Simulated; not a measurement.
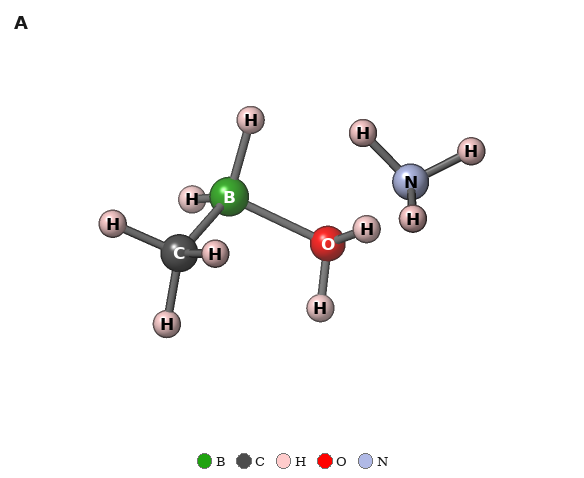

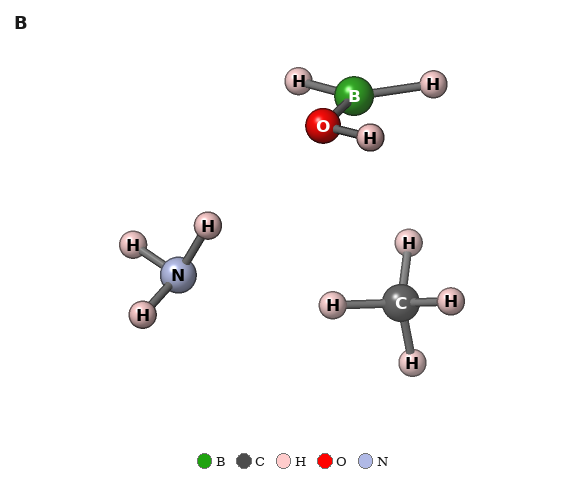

2 stationary structures of one formula. Geometries: PBE0-D4/def2-TZVP. Electronic energies: CCSD(T)/CBS (MP2 limit from def2-TZVPP and def2-QZVPP plus CCSD(T) − MP2), without zero-point energy. Each is one conformer, not always the lowest.

Question: Rank them by energy, lowest first.

Answer: B is lowest (a minimum); A lies 55.9 kJ/mol above it (a minimum).

Give E(B) − E(A) in kJ/mol at these levels too: B3LYP-D4/def2-TZVPP; ωB97M-V/def2-TZVPP; PBE-D4/def2-SVP; CCSD(T)/CBS (MP2 limit from def2-TZVPP and def2-QZVPP plus CCSD(T) − MP2); RHF/STO-3G; PBE0-D4/def2-TZVPP; PBE-D4/STO-3G; PBE-D4/def2-TZVPP.

```csv
level,E(B) − E(A) (kJ/mol)
B3LYP-D4/def2-TZVPP,−59.9
ωB97M-V/def2-TZVPP,−50.0
PBE-D4/def2-SVP,−20.8
CCSD(T)/CBS (MP2 limit from def2-TZVPP and def2-QZVPP plus CCSD(T) − MP2),−55.9
RHF/STO-3G,+15.7
PBE0-D4/def2-TZVPP,−37.0
PBE-D4/STO-3G,+74.3
PBE-D4/def2-TZVPP,−35.3
```

Time and hardware: 14 of the runs behind this (inputs of 14 atoms) took 0.15 to 7.5 s of wall time each (median 2.2 s), on 3 threads of Intel Xeon at 2.3 GHz. The hosts were shared with other jobs. The program was a development build.
